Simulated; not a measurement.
# Squeezing and shearing random wurtzite alloy of AlN and GaN (72 atoms): runs compared

Aim: relax random wurtzite alloy of AlN and GaN (72 atoms), then change its volume and shape to read moduli from the stress.

Computed with an electronic-structure code: Kohn-Sham DFT, PBE, PAW (set soft_1), plane waves.

### Step 1. The cell as built

The cell holds 72 atoms: 18 Ga, 36 N and 18 Al. Cell: a = 9.451 Å, b = 9.452 Å, c = 10.167 Å, α = 90.0°, β = 90.0°, γ = 120.0°. It derives from AlN (wurtzite) and GaN, repeated 3×3×2. Wurtzite AlN, 3 x 3 x 2 conventional cells, 18 of 36 Al sites given to Ga at random (x = 0.500), lattice by Vegard's rule (a = 3.151 Å, c = 5.083 Å); not relaxed, displaced by a Gaussian of 0.02 Å.

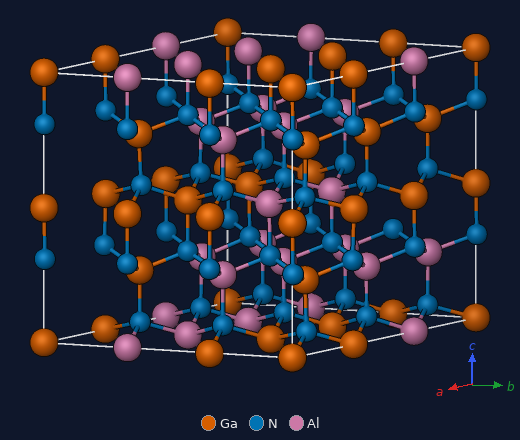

The cell as built. Bonds to atoms that aren't drawn are left out. Some periodic images of atoms are drawn too.

What the set-up can't give: The Brillouin zone is sampled at Γ only.

### Step 2. The reference run

The reference is a single point at the end of the relaxation.

Every strained cell starts from the geometry of this run, and its atoms are relaxed with the cell held.

Its input, with most atom lines left out:

```yaml
crystal:
  lattice:
    - [9.54272, 5.0e-05, 5.0e-05]
    - [-4.77131, 8.26311, -4.0e-05]
    - [5.0e-05, -2.0e-05, 10.22635]
  atoms:
    - { symbol: Ga, position: [0.00256, 0.00264, 0.00044] }
    - { symbol: "N", position: [0.11469, 0.22911, 0.06086] }
    - { symbol: Al, position: [0.11355, 0.22449, 0.24803] }
    - { symbol: "N", position: [0.0067, 0.00448, 0.30501] }
    - { symbol: Ga, position: [0.00119, 0.00211, 0.49827] }
    - { symbol: "N", position: [0.112, 0.22343, 0.56693] }
    - { symbol: Al, position: [0.11392, 0.22596, 0.75353] }
    [... atom lines 8 to 72 left out ...]
kpoints:
  mp_grid: { grid: [1, 1, 1] }
hamiltonian:
  xc: pbe
  pseudopotentials: { kind: paw, paw: { folder: soft_1 } }
scf:
  occupations: { method: fixed }
output:
  forces: true
  stress: true
  populations: true
  dos:
    method: { smearing: { sigma: 0.15 } }
    de: 0.1
    projected: { site_lists: { Al: [Al], Ga: [Ga], "N": ["N"] } }
  eigenvalues: true
  write_density: true
  write_potential: true
  volumetric_format: npy
  elf: true
```

| Property | Result |
| --- | --- |
| free energy per atom | -1272.9799 eV/atom |
| r.m.s. force component | 0.00074 eV/Å |
| pressure | -0.002098 GPa |

Filled and empty levels are parted by 2.73 eV at Γ alone; the mesh holds the band edges only if they fold onto it, so the gap at this level can be narrower or closed, while semilocal functionals tend to narrow gaps against experiment.

### Step 3. The runs

Each row is one run, on 4 threads of Arm Neoverse V1, shared host. The free energy is the program's total, comparable only between runs with the same functional, potentials and atoms.

```csv
run,atoms,outcome,"ionic steps, all passes",free energy (eV),time,host memory (GiB)
Single point at the start,72,converged,-,-91652.603,8 s,0.97
Cell and atoms relaxed,72,converged,7,-91654.550,45 s,0.98
Single point at the relaxed geometry,72,converged,-,-91654.550,14 s,1.0
Volume -3 %,72,converged,2,-91654.111,17 s,1.0
Volume +3 %,72,converged,2,-91654.151,18 s,1.1
Volume -6 %,72,converged,2,-91652.700,18 s,1.0
Volume +6 %,72,converged,2,-91653.038,20 s,1.1
Volume -10 %,72,converged,3,-91649.021,25 s,1.0
Stretched by 1 % along x,72,converged,3,-91654.464,26 s,1.1
Compressed by 1 % along x,72,converged,3,-91654.460,26 s,1.1
Sheared by 2 % in xy,72,converged,3,-91654.437,27 s,1.1
```

In some runs the program notes that the SCF threshold is loose for the stress.

### Step 4. Pressure against volume

Atoms are relaxed at each volume, in the scaled cell.

```csv
volume change (%),volume (Å³/atom),energy change (meV/atom),pressure (GPa),largest move on relaxing (Å),bonds,gap (eV)
-10,10.080,76.79,24.06,0.01,144,3.52
-6,10.528,25.70,12.94,0.00,144,3.19
-3,10.864,6.09,5.97,0.00,144,2.96
+0,11.200,0.00,0.00,-,144,2.73
+3,11.536,5.55,-5.13,0.00,144,2.51
+6,11.872,21.00,-9.50,0.00,144,2.30
```

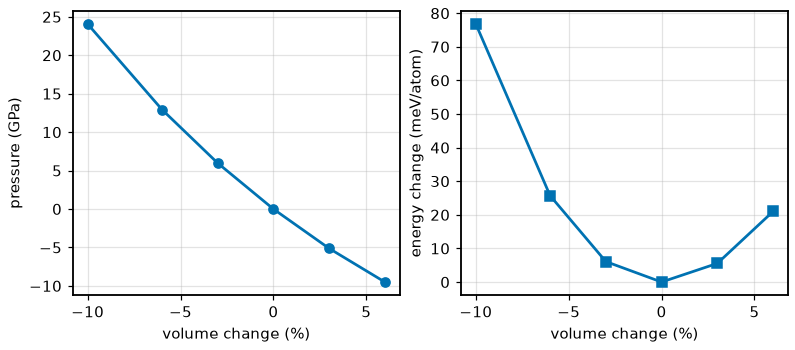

Pressure and energy against volume.

### Step 5. Uniaxial strain and shear

Stress (GPa, compression positive) less that of the relaxed cell, atoms relaxed:

```csv
strain,xx,yy,zz,xy,energy change (meV/atom)
stretched by 1 % along x,-3.441,-1.166,-0.869,-0.001,1.19
compressed by 1 % along x,3.595,1.222,0.914,0.000,1.24
sheared by 2 % in xy,-0.045,0.066,-0.018,-2.307,1.57
```

### Step 6. What came out

The bulk modulus, from the slope of pressure against ln V over the three points nearest the relaxed volume, is 185 GPa; a quadratic over all points gives a pressure derivative of about 4.4. The gap goes from 3.52 eV at the smallest volume to 2.30 eV at the largest, -7.5 eV per unit of ln V by a straight line, on the run's k-points. In the Cartesian axes of the cell, finite differences give C11 = 352, C12 = 119, C13 = 89.2 and C66 = 115 GPa (the shear of 2 % is the engineering strain, εxy = 0.01).

**Limits.** Strains are finite and relaxations stop at the force tolerance of the input, which can leave moduli too stiff; they are those of a static cell at zero temperature. Volumes are changed with the cell's shape held, so in an anisotropic solid the modulus lies over the one under free hydrostatic load. The program notes that the SCF threshold of the relaxations is loose for the stress. The host structure and its lattice constant were typed by rule, without a check against the phase diagram.

The DFT runs together took 4.1 min of wall time.

[Logs are printed without paths, hosts, clocks, repeated set-up lines and the standing remarks that a program may print on its own settings, such as how far it seeks lower states.]

[Hosts, paths, dates, database ids (printed as entryN), source tags and the programs' standing remarks are cut or masked in the printed files.]
